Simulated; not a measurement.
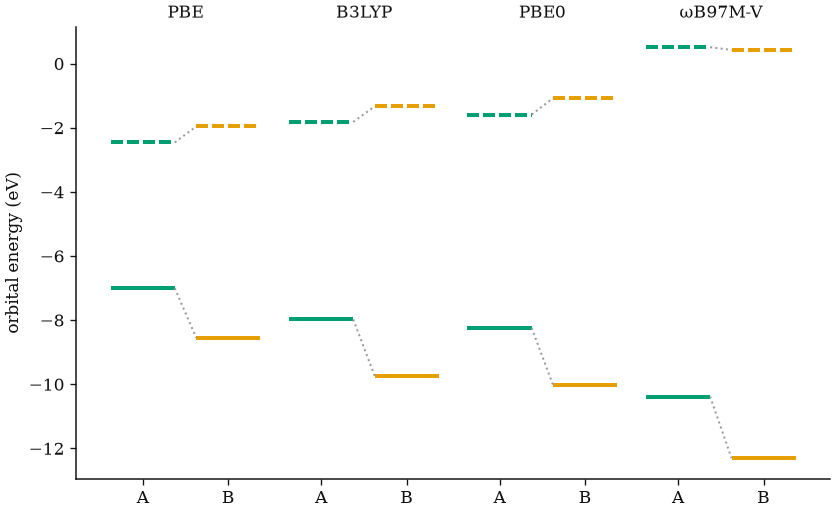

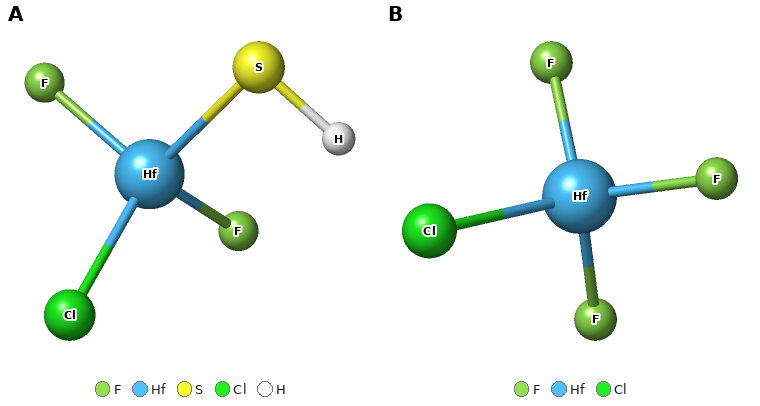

One change: A, HfHSClF₂ (SMILES [F][Hf]([F])([SH])[Cl]), becomes B, HfClF₃ (SMILES [F][Hf]([F])([F])[Cl]). SH on Hf is replaced by F. HOMO (solid) and LUMO (dashed) computed in def2-TZVPP at PBE0-D4/def2-TZVP geometries, both minima by their frequencies, gas phase. Empty levels above zero depend strongly on the basis.

What does the change do to HOMO and LUMO?

PBE: the HOMO falls by 1.54 eV, the LUMO rises by 0.50 eV, and the separation goes from 4.55 to 6.59 eV. B3LYP: the HOMO falls by 1.76 eV, the LUMO rises by 0.49 eV, and the separation goes from 6.16 to 8.41 eV. PBE0: the HOMO falls by 1.78 eV, the LUMO rises by 0.51 eV, and the separation goes from 6.66 to 8.95 eV. ωB97M-V: the HOMO falls by 1.92 eV, the LUMO falls by 0.09 eV, and the separation goes from 10.90 to 12.73 eV.

Do the functionals agree on the effect?

Not on every direction; the HOMO shift lies between −1.92 and −1.54 eV and the LUMO shift between −0.09 and 0.51 eV, while the separations themselves differ by up to 6.3 eV between functionals.

Caveats: core potentials past krypton; spin-orbit coupling is left out, and with Hf it can shift these values.
